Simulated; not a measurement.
**Run report: AlBH6O, molecular dynamics (part 1 of 5)**

AlBH6O, computed with RHF/def2-SVP.

It belongs to a series of runs on one base structure; here: dynamics from the highest image of the converged band. Figures and captions count atoms from 1; the log counts them from 0 in places.

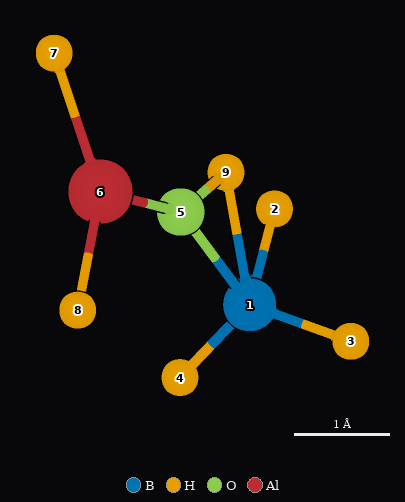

The starting structure (ball-and-stick view, seen at a tilt; atoms are numbered from 1 in the order of the input). Sticks mark near contacts. Bond lengths as drawn: Al–H 1.57 Å, Al–O 1.71 Å, B–H 1.20 to 1.42 Å, B–O 1.55 Å and H–O 1.22 Å.

### Results in brief

- outcome: finished
- mean temperature over the second half: 2279 K
- trajectory: 200 steps, 100 fs
- ensemble: nve
- temperature in the input: 100.0 K
- time step: 0.5 fs
- potential energy (last step): −9383.2712 eV
- mean-field energy (last step): −9383.2712 eV
- largest force (length of the vector) (last step): 4.445 eV/Å
- hardware: 1 thread of Arm Neoverse V1, 24 GiB of memory available, shared host
- wall time: 2.6 min
- peak memory: 0.14 GiB

### Notes

So short a trajectory is not equilibrated.

### Input
```yaml
crystal:
  periodic: [false, false, false]
  atoms:
    - { symbol: B, position_ang: [-0.187574, -0.105012, 0.224698] }
    - { symbol: H, position_ang: [0.479974, -0.033978, 1.412091] }
    - { symbol: H, position_ang: [0.556673, 0.332356, -0.612445] }
    - { symbol: H, position_ang: [-1.256338, 0.417002, 0.401766] }
    - { symbol: O, position_ang: [-0.22059, -1.652353, 0.294846] }
    - { symbol: Al, position_ang: [-0.7058, -3.116421, -0.435198] }
    - { symbol: H, position_ang: [-0.341893, -4.4391, 0.328724] }
    - { symbol: H, position_ang: [-1.473877, -3.057818, -1.803032] }
    - { symbol: H, position_ang: [0.310727, -1.015275, 1.191249] }
basis:
  gaussian: { orbitals: def2-SVP }
hamiltonian:
  xc: hf
md:
  timestep: 0.5
  n_steps: 200
  ensemble: nve
  temperature: 100.0
  initial_velocities: maxwell_boltzmann
  seed: 8008
```

Launched with:
```bash
dft run input.yaml --threads 1 --pin off --max-ram 2048MiB --backend cpu --events-out ev --progress --plain --runs-dir out
```

### Log
```
Engine: dft, aarch64-unknown-linux-gnu
Functional definition: HF
  exchange = exact_x
  correlation = 0
801 factors; integrals over basis functions are off by at most 3.6e-4 eV
mean field evaluation 1: about -9378.9748 eV, gradient 3.3e1 eV
mean field evaluation 2: about -9378.9784 eV, gradient 3.3e1 eV
mean field evaluation 4: about -9381.4310 eV, gradient 2.9e0 eV
mean field evaluation 8: about -9381.4619 eV, gradient 6.2e-3 eV
mean field -9381.46193153 eV, -344.7623670004 hartree, gradient 2.0e-5 eV, S^2 0.000000; 0 other end points of the search recorded, 0 dependent functions left out
the calculation of the forces begins
reference -9381.46193153 eV, -344.7623670004 hartree; 16, 16 occupied and 60, 60 virtual orbitals, 801 factors
md step     0: t =     0.00 fs  T =   100.0 K  F+E_penalty+E_count = -9381.46193153 eV  E_kin = 0.090482 eV  conserved = -9381.37144953 eV  (28 SCF iters)
these checks for a lower state are left out or cut short: starts, cluster_reference, orbital_swaps, neighbouring_geometries, increment
801 factors; integrals over basis functions are off by at most 3.6e-4 eV
mean field -9381.46062298 eV, -344.7623189121 hartree, gradient 2.2e-5 eV, S^2 0.000000; 0 other end points of the search recorded, 0 dependent functions left out
the calculation of the forces begins
reference -9381.46062298 eV, -344.7623189121 hartree; 16, 16 occupied and 60, 60 virtual orbitals, 801 factors
md step     1: t =     0.50 fs  T =    98.6 K  F+E_penalty+E_count = -9381.46062298 eV  E_kin = 0.089185 eV  conserved = -9381.37143778 eV  (23 SCF iters)
[... from here on the SCF iterations and repeated set-up lines of each step are left out, up to the last step ...]
md step     2: t =     1.00 fs  T =    94.5 K  F+E_penalty+E_count = -9381.45686563 eV  E_kin = 0.085461 eV  conserved = -9381.37140452 eV  (23 SCF iters)
md step     3: t =     1.50 fs  T =    88.2 K  F+E_penalty+E_count = -9381.45118644 eV  E_kin = 0.079831 eV  conserved = -9381.37135505 eV  (23 SCF iters)
md step     4: t =     2.00 fs  T =    80.8 K  F+E_penalty+E_count = -9381.44437206 eV  E_kin = 0.073076 eV  conserved = -9381.37129609 eV  (23 SCF iters)
md step     5: t =     2.50 fs  T =    73.1 K  F+E_penalty+E_count = -9381.43735796 eV  E_kin = 0.066123 eV  conserved = -9381.37123523 eV  (23 SCF iters)
md step     6: t =     3.00 fs  T =    66.2 K  F+E_penalty+E_count = -9381.43111065 eV  E_kin = 0.059932 eV  conserved = -9381.37117866 eV  (23 SCF iters)
md step     7: t =     3.50 fs  T =    61.2 K  F+E_penalty+E_count = -9381.42653013 eV  E_kin = 0.055400 eV  conserved = -9381.37112999 eV  (23 SCF iters)
md step     8: t =     4.00 fs  T =    58.9 K  F+E_penalty+E_count = -9381.42439293 eV  E_kin = 0.053303 eV  conserved = -9381.37108953 eV  (23 SCF iters)
md step     9: t =     4.50 fs  T =    60.0 K  F+E_penalty+E_count = -9381.42534890 eV  E_kin = 0.054295 eV  conserved = -9381.37105402 eV  (23 SCF iters)
md step    10: t =     5.00 fs  T =    65.2 K  F+E_penalty+E_count = -9381.42997510 eV  E_kin = 0.058958 eV  conserved = -9381.37101706 eV  (23 SCF iters)
md step    11: t =     5.50 fs  T =    75.0 K  F+E_penalty+E_count = -9381.43887793 eV  E_kin = 0.067906 eV  conserved = -9381.37097204 eV  (23 SCF iters)
md step    12: t =     6.00 fs  T =    90.5 K  F+E_penalty+E_count = -9381.45281257 eV  E_kin = 0.081899 eV  conserved = -9381.37091314 eV  (22 SCF iters)
md step    13: t =     6.50 fs  T =   112.7 K  F+E_penalty+E_count = -9381.47277998 eV  E_kin = 0.101938 eV  conserved = -9381.37084174 eV  (22 SCF iters)
md step    14: t =     7.00 fs  T =   142.8 K  F+E_penalty+E_count = -9381.50002529 eV  E_kin = 0.129252 eV  conserved = -9381.37077296 eV  (22 SCF iters)
md step    15: t =     7.50 fs  T =   182.5 K  F+E_penalty+E_count = -9381.53584520 eV  E_kin = 0.165104 eV  conserved = -9381.37074122 eV  (22 SCF iters)
md step    16: t =     8.00 fs  T =   232.4 K  F+E_penalty+E_count = -9381.58111686 eV  E_kin = 0.210314 eV  conserved = -9381.37080315 eV  (22 SCF iters)
md step    17: t =     8.50 fs  T =   292.3 K  F+E_penalty+E_count = -9381.63553952 eV  E_kin = 0.264519 eV  conserved = -9381.37102058 eV  (21 SCF iters)
md step    18: t =     9.00 fs  T =   359.7 K  F+E_penalty+E_count = -9381.69686396 eV  E_kin = 0.325457 eV  conserved = -9381.37140719 eV  (22 SCF iters)
md step    19: t =     9.50 fs  T =   430.0 K  F+E_penalty+E_count = -9381.76091019 eV  E_kin = 0.389074 eV  conserved = -9381.37183573 eV  (22 SCF iters)
md step    20: t =    10.00 fs  T =   499.2 K  F+E_penalty+E_count = -9381.82363316 eV  E_kin = 0.451647 eV  conserved = -9381.37198622 eV  (21 SCF iters)
md step    21: t =    10.50 fs  T =   568.2 K  F+E_penalty+E_count = -9381.88564583 eV  E_kin = 0.514104 eV  conserved = -9381.37154200 eV  (22 SCF iters)
md step    22: t =    11.00 fs  T =   646.8 K  F+E_penalty+E_count = -9381.95597073 eV  E_kin = 0.585268 eV  conserved = -9381.37070271 eV  (22 SCF iters)
md step    23: t =    11.50 fs  T =   749.0 K  F+E_penalty+E_count = -9382.04804375 eV  E_kin = 0.677682 eV  conserved = -9381.37036129 eV  (21 SCF iters)
md step    24: t =    12.00 fs  T =   879.2 K  F+E_penalty+E_count = -9382.16669893 eV  E_kin = 0.795542 eV  conserved = -9381.37115730 eV  (28 SCF iters)
md step    25: t =    12.50 fs  T =  1024.6 K  F+E_penalty+E_count = -9382.29962952 eV  E_kin = 0.927119 eV  conserved = -9381.37251085 eV  (22 SCF iters)
md step    26: t =    13.00 fs  T =  1163.3 K  F+E_penalty+E_count = -9382.42587839 eV  E_kin = 1.052560 eV  conserved = -9381.37331871 eV  (22 SCF iters)
md step    27: t =    13.50 fs  T =  1280.7 K  F+E_penalty+E_count = -9382.53199613 eV  E_kin = 1.158834 eV  conserved = -9381.37316169 eV  (22 SCF iters)
md step    28: t =    14.00 fs  T =  1377.8 K  F+E_penalty+E_count = -9382.61902816 eV  E_kin = 1.246640 eV  conserved = -9381.37238862 eV  (22 SCF iters)
md step    29: t =    14.50 fs  T =  1466.0 K  F+E_penalty+E_count = -9382.69799164 eV  E_kin = 1.326437 eV  conserved = -9381.37155465 eV  (22 SCF iters)
md step    30: t =    15.00 fs  T =  1558.8 K  F+E_penalty+E_count = -9382.78147548 eV  E_kin = 1.410408 eV  conserved = -9381.37106720 eV  (22 SCF iters)
md step    31: t =    15.50 fs  T =  1664.3 K  F+E_penalty+E_count = -9382.87702661 eV  E_kin = 1.505896 eV  conserved = -9381.37113073 eV  (22 SCF iters)
md step    32: t =    16.00 fs  T =  1781.5 K  F+E_penalty+E_count = -9382.98369007 eV  E_kin = 1.611917 eV  conserved = -9381.37177291 eV  (22 SCF iters)
md step    33: t =    16.50 fs  T =  1899.6 K  F+E_penalty+E_count = -9383.09160626 eV  E_kin = 1.718798 eV  conserved = -9381.37280779 eV  (22 SCF iters)
md step    34: t =    17.00 fs  T =  2002.1 K  F+E_penalty+E_count = -9383.18525091 eV  E_kin = 1.811508 eV  conserved = -9381.37374249 eV  (22 SCF iters)
md step    35: t =    17.50 fs  T =  2075.0 K  F+E_penalty+E_count = -9383.25137453 eV  E_kin = 1.877527 eV  conserved = -9381.37384800 eV  (22 SCF iters)
md step    36: t =    18.00 fs  T =  2118.6 K  F+E_penalty+E_count = -9383.28974196 eV  E_kin = 1.916970 eV  conserved = -9381.37277214 eV  (22 SCF iters)
md step    37: t =    18.50 fs  T =  2150.4 K  F+E_penalty+E_count = -9383.31713643 eV  E_kin = 1.945723 eV  conserved = -9381.37141345 eV  (22 SCF iters)
md step    38: t =    19.00 fs  T =  2190.6 K  F+E_penalty+E_count = -9383.35346323 eV  E_kin = 1.982103 eV  conserved = -9381.37136061 eV  (22 SCF iters)
md step    39: t =    19.50 fs  T =  2240.1 K  F+E_penalty+E_count = -9383.39960262 eV  E_kin = 2.026863 eV  conserved = -9381.37274009 eV  (22 SCF iters)
md step    40: t =    20.00 fs  T =  2278.6 K  F+E_penalty+E_count = -9383.43573883 eV  E_kin = 2.061724 eV  conserved = -9381.37401436 eV  (21 SCF iters)
md step    41: t =    20.50 fs  T =  2286.2 K  F+E_penalty+E_count = -9383.44274762 eV  E_kin = 2.068643 eV  conserved = -9381.37410430 eV  (22 SCF iters)
md step    42: t =    21.00 fs  T =  2260.5 K  F+E_penalty+E_count = -9383.41853474 eV  E_kin = 2.045313 eV  conserved = -9381.37322149 eV  (22 SCF iters)
md step    43: t =    21.50 fs  T =  2214.9 K  F+E_penalty+E_count = -9383.37613655 eV  E_kin = 2.004062 eV  conserved = -9381.37207442 eV  (23 SCF iters)
md step    44: t =    22.00 fs  T =  2168.5 K  F+E_penalty+E_count = -9383.33334180 eV  E_kin = 1.962145 eV  conserved = -9381.37119719 eV  (23 SCF iters)
md step    45: t =    22.50 fs  T =  2136.6 K  F+E_penalty+E_count = -9383.30406519 eV  E_kin = 1.933225 eV  conserved = -9381.37084051 eV  (23 SCF iters)
md step    46: t =    23.00 fs  T =  2125.2 K  F+E_penalty+E_count = -9383.29397665 eV  E_kin = 1.922912 eV  conserved = -9381.37106440 eV  (23 SCF iters)
md step    47: t =    23.50 fs  T =  2130.4 K  F+E_penalty+E_count = -9383.29943508 eV  E_kin = 1.927664 eV  conserved = -9381.37177091 eV  (23 SCF iters)
md step    48: t =    24.00 fs  T =  2140.4 K  F+E_penalty+E_count = -9383.30930376 eV  E_kin = 1.936672 eV  conserved = -9381.37263173 eV  (23 SCF iters)
md step    49: t =    24.50 fs  T =  2141.3 K  F+E_penalty+E_count = -9383.31053827 eV  E_kin = 1.937500 eV  conserved = -9381.37303801 eV  (22 SCF iters)
md step    50: t =    25.00 fs  T =  2127.7 K  F+E_penalty+E_count = -9383.29764070 eV  E_kin = 1.925228 eV  conserved = -9381.37241269 eV  (30 SCF iters)
md step    51: t =    25.50 fs  T =  2110.4 K  F+E_penalty+E_count = -9383.28057635 eV  E_kin = 1.909548 eV  conserved = -9381.37102859 eV  (23 SCF iters)
md step    52: t =    26.00 fs  T =  2110.2 K  F+E_penalty+E_count = -9383.27962694 eV  E_kin = 1.909327 eV  conserved = -9381.37029951 eV  (23 SCF iters)
md step    53: t =    26.50 fs  T =  2137.2 K  F+E_penalty+E_count = -9383.30499908 eV  E_kin = 1.933801 eV  conserved = -9381.37119768 eV  (23 SCF iters)
md step    54: t =    27.00 fs  T =  2178.0 K  F+E_penalty+E_count = -9383.34351447 eV  E_kin = 1.970703 eV  conserved = -9381.37281152 eV  (23 SCF iters)
md step    55: t =    27.50 fs  T =  2207.6 K  F+E_penalty+E_count = -9383.37113130 eV  E_kin = 1.997475 eV  conserved = -9381.37365630 eV  (23 SCF iters)
md step    56: t =    28.00 fs  T =  2211.4 K  F+E_penalty+E_count = -9383.37428519 eV  E_kin = 2.000930 eV  conserved = -9381.37335480 eV  (23 SCF iters)
md step    57: t =    28.50 fs  T =  2192.8 K  F+E_penalty+E_count = -9383.35656080 eV  E_kin = 1.984114 eV  conserved = -9381.37244648 eV  (23 SCF iters)
md step    58: t =    29.00 fs  T =  2166.1 K  F+E_penalty+E_count = -9383.33144564 eV  E_kin = 1.959890 eV  conserved = -9381.37155555 eV  (23 SCF iters)
md step    59: t =    29.50 fs  T =  2145.9 K  F+E_penalty+E_count = -9383.31271673 eV  E_kin = 1.941671 eV  conserved = -9381.37104596 eV  (23 SCF iters)
md step    60: t =    30.00 fs  T =  2141.1 K  F+E_penalty+E_count = -9383.30834127 eV  E_kin = 1.937288 eV  conserved = -9381.37105358 eV  (23 SCF iters)
md step    61: t =    30.50 fs  T =  2151.2 K  F+E_penalty+E_count = -9383.31805194 eV  E_kin = 1.946490 eV  conserved = -9381.37156168 eV  (23 SCF iters)
md step    62: t =    31.00 fs  T =  2167.6 K  F+E_penalty+E_count = -9383.33369223 eV  E_kin = 1.961314 eV  conserved = -9381.37237781 eV  (23 SCF iters)
md step    63: t =    31.50 fs  T =  2176.8 K  F+E_penalty+E_count = -9383.34263029 eV  E_kin = 1.969586 eV  conserved = -9381.37304471 eV  (23 SCF iters)
md step    64: t =    32.00 fs  T =  2168.7 K  F+E_penalty+E_count = -9383.33519932 eV  E_kin = 1.962290 eV  conserved = -9381.37290908 eV  (23 SCF iters)
md step    65: t =    32.50 fs  T =  2147.0 K  F+E_penalty+E_count = -9383.31435091 eV  E_kin = 1.942660 eV  conserved = -9381.37169069 eV  (23 SCF iters)
md step    66: t =    33.00 fs  T =  2131.3 K  F+E_penalty+E_count = -9383.29870730 eV  E_kin = 1.928439 eV  conserved = -9381.37026874 eV  (23 SCF iters)
md step    67: t =    33.50 fs  T =  2142.8 K  F+E_penalty+E_count = -9383.30896908 eV  E_kin = 1.938818 eV  conserved = -9381.37015107 eV  (23 SCF iters)
md step    68: t =    34.00 fs  T =  2183.1 K  F+E_penalty+E_count = -9383.34677690 eV  E_kin = 1.975285 eV  conserved = -9381.37149173 eV  (23 SCF iters)
md step    69: t =    34.50 fs  T =  2232.2 K  F+E_penalty+E_count = -9383.39261456 eV  E_kin = 2.019756 eV  conserved = -9381.37285826 eV  (22 SCF iters)
md step    70: t =    35.00 fs  T =  2268.5 K  F+E_penalty+E_count = -9383.42573711 eV  E_kin = 2.052553 eV  conserved = -9381.37318411 eV  (22 SCF iters)
md step    71: t =    35.50 fs  T =  2285.1 K  F+E_penalty+E_count = -9383.44025400 eV  E_kin = 2.067644 eV  conserved = -9381.37260953 eV  (23 SCF iters)
md step    72: t =    36.00 fs  T =  2290.5 K  F+E_penalty+E_count = -9383.44422839 eV  E_kin = 2.072448 eV  conserved = -9381.37178019 eV  (23 SCF iters)
md step    73: t =    36.50 fs  T =  2297.8 K  F+E_penalty+E_count = -9383.45030750 eV  E_kin = 2.079110 eV  conserved = -9381.37119746 eV  (23 SCF iters)
md step    74: t =    37.00 fs  T =  2317.1 K  F+E_penalty+E_count = -9383.46767145 eV  E_kin = 2.096577 eV  conserved = -9381.37109414 eV  (23 SCF iters)
md step    75: t =    37.50 fs  T =  2350.1 K  F+E_penalty+E_count = -9383.49796918 eV  E_kin = 2.126450 eV  conserved = -9381.37151873 eV  (23 SCF iters)
md step    76: t =    38.00 fs  T =  2389.5 K  F+E_penalty+E_count = -9383.53442612 eV  E_kin = 2.162055 eV  conserved = -9381.37237113 eV  (23 SCF iters)
md step    77: t =    38.50 fs  T =  2420.7 K  F+E_penalty+E_count = -9383.56366952 eV  E_kin = 2.190334 eV  conserved = -9381.37333516 eV  (25 SCF iters)
md step    78: t =    39.00 fs  T =  2428.4 K  F+E_penalty+E_count = -9383.57111209 eV  E_kin = 2.197292 eV  conserved = -9381.37381960 eV  (23 SCF iters)
md step    79: t =    39.50 fs  T =  2406.0 K  F+E_penalty+E_count = -9383.55019129 eV  E_kin = 2.176968 eV  conserved = -9381.37322294 eV  (22 SCF iters)
md step    80: t =    40.00 fs  T =  2364.0 K  F+E_penalty+E_count = -9383.51072456 eV  E_kin = 2.139002 eV  conserved = -9381.37172240 eV  (22 SCF iters)
md step    81: t =    40.50 fs  T =  2325.8 K  F+E_penalty+E_count = -9383.47511699 eV  E_kin = 2.104439 eV  conserved = -9381.37067833 eV  (23 SCF iters)
md step    82: t =    41.00 fs  T =  2306.9 K  F+E_penalty+E_count = -9383.45854877 eV  E_kin = 2.087342 eV  conserved = -9381.37120634 eV  (23 SCF iters)
md step    83: t =    41.50 fs  T =  2299.9 K  F+E_penalty+E_count = -9383.45361201 eV  E_kin = 2.081037 eV  conserved = -9381.37257473 eV  (23 SCF iters)
md step    84: t =    42.00 fs  T =  2284.5 K  F+E_penalty+E_count = -9383.44031387 eV  E_kin = 2.067022 eV  conserved = -9381.37329153 eV  (23 SCF iters)
md step    85: t =    42.50 fs  T =  2248.5 K  F+E_penalty+E_count = -9383.40736564 eV  E_kin = 2.034478 eV  conserved = -9381.37288793 eV  (23 SCF iters)
md step    86: t =    43.00 fs  T =  2197.4 K  F+E_penalty+E_count = -9383.36011391 eV  E_kin = 1.988242 eV  conserved = -9381.37187240 eV  (23 SCF iters)
md step    87: t =    43.50 fs  T =  2147.3 K  F+E_penalty+E_count = -9383.31382177 eV  E_kin = 1.942929 eV  conserved = -9381.37089320 eV  (23 SCF iters)
md step    88: t =    44.00 fs  T =  2114.7 K  F+E_penalty+E_count = -9383.28376251 eV  E_kin = 1.913421 eV  conserved = -9381.37034187 eV  (23 SCF iters)
md step    89: t =    44.50 fs  T =  2109.1 K  F+E_penalty+E_count = -9383.27869430 eV  E_kin = 1.908326 eV  conserved = -9381.37036799 eV  (24 SCF iters)
md step    90: t =    45.00 fs  T =  2130.0 K  F+E_penalty+E_count = -9383.29818755 eV  E_kin = 1.927228 eV  conserved = -9381.37095967 eV  (23 SCF iters)
md step    91: t =    45.50 fs  T =  2167.2 K  F+E_penalty+E_count = -9383.33285173 eV  E_kin = 1.960920 eV  conserved = -9381.37193170 eV  (23 SCF iters)
md step    92: t =    46.00 fs  T =  2204.6 K  F+E_penalty+E_count = -9383.36761485 eV  E_kin = 1.994776 eV  conserved = -9381.37283866 eV  (23 SCF iters)
md step    93: t =    46.50 fs  T =  2228.1 K  F+E_penalty+E_count = -9383.38902482 eV  E_kin = 2.016010 eV  conserved = -9381.37301498 eV  (22 SCF iters)
md step    94: t =    47.00 fs  T =  2235.9 K  F+E_penalty+E_count = -9383.39519708 eV  E_kin = 2.023103 eV  conserved = -9381.37209383 eV  (23 SCF iters)
md step    95: t =    47.50 fs  T =  2242.9 K  F+E_penalty+E_count = -9383.40022664 eV  E_kin = 2.029402 eV  conserved = -9381.37082461 eV  (23 SCF iters)
md step    96: t =    48.00 fs  T =  2267.5 K  F+E_penalty+E_count = -9383.42239892 eV  E_kin = 2.051683 eV  conserved = -9381.37071569 eV  (23 SCF iters)
md step    97: t =    48.50 fs  T =  2310.8 K  F+E_penalty+E_count = -9383.46297500 eV  E_kin = 2.090898 eV  conserved = -9381.37207655 eV  (23 SCF iters)
md step    98: t =    49.00 fs  T =  2352.4 K  F+E_penalty+E_count = -9383.50200592 eV  E_kin = 2.128476 eV  conserved = -9381.37353009 eV  (23 SCF iters)
md step    99: t =    49.50 fs  T =  2369.0 K  F+E_penalty+E_count = -9383.51746321 eV  E_kin = 2.143557 eV  conserved = -9381.37390632 eV  (28 SCF iters)
md step   100: t =    50.00 fs  T =  2353.4 K  F+E_penalty+E_count = -9383.50269057 eV  E_kin = 2.129426 eV  conserved = -9381.37326416 eV  (23 SCF iters)
md step   101: t =    50.50 fs  T =  2314.8 K  F+E_penalty+E_count = -9383.46673579 eV  E_kin = 2.094481 eV  conserved = -9381.37225482 eV  (23 SCF iters)
md step   102: t =    51.00 fs  T =  2269.6 K  F+E_penalty+E_count = -9383.42499701 eV  E_kin = 2.053574 eV  conserved = -9381.37142312 eV  (23 SCF iters)
md step   103: t =    51.50 fs  T =  2231.9 K  F+E_penalty+E_count = -9383.39054910 eV  E_kin = 2.019507 eV  conserved = -9381.37104214 eV  (23 SCF iters)
md step   104: t =    52.00 fs  T =  2208.4 K  F+E_penalty+E_count = -9383.36943326 eV  E_kin = 1.998242 eV  conserved = -9381.37119105 eV  (23 SCF iters)
md step   105: t =    52.50 fs  T =  2196.5 K  F+E_penalty+E_count = -9383.35923893 eV  E_kin = 1.987439 eV  conserved = -9381.37180020 eV  (23 SCF iters)
md step   106: t =    53.00 fs  T =  2185.9 K  F+E_penalty+E_count = -9383.35041431 eV  E_kin = 1.977823 eV  conserved = -9381.37259136 eV  (23 SCF iters)
md step   107: t =    53.50 fs  T =  2164.0 K  F+E_penalty+E_count = -9383.33104984 eV  E_kin = 1.958041 eV  conserved = -9381.37300875 eV  (23 SCF iters)
md step   108: t =    54.00 fs  T =  2125.5 K  F+E_penalty+E_count = -9383.29562602 eV  E_kin = 1.923186 eV  conserved = -9381.37243968 eV  (23 SCF iters)
md step   109: t =    54.50 fs  T =  2080.7 K  F+E_penalty+E_count = -9383.25363337 eV  E_kin = 1.882666 eV  conserved = -9381.37096740 eV  (23 SCF iters)
md step   110: t =    55.00 fs  T =  2052.6 K  F+E_penalty+E_count = -9383.22714354 eV  E_kin = 1.857265 eV  conserved = -9381.36987882 eV  (23 SCF iters)
md step   111: t =    55.50 fs  T =  2057.3 K  F+E_penalty+E_count = -9383.23190503 eV  E_kin = 1.861510 eV  conserved = -9381.37039469 eV  (23 SCF iters)
```
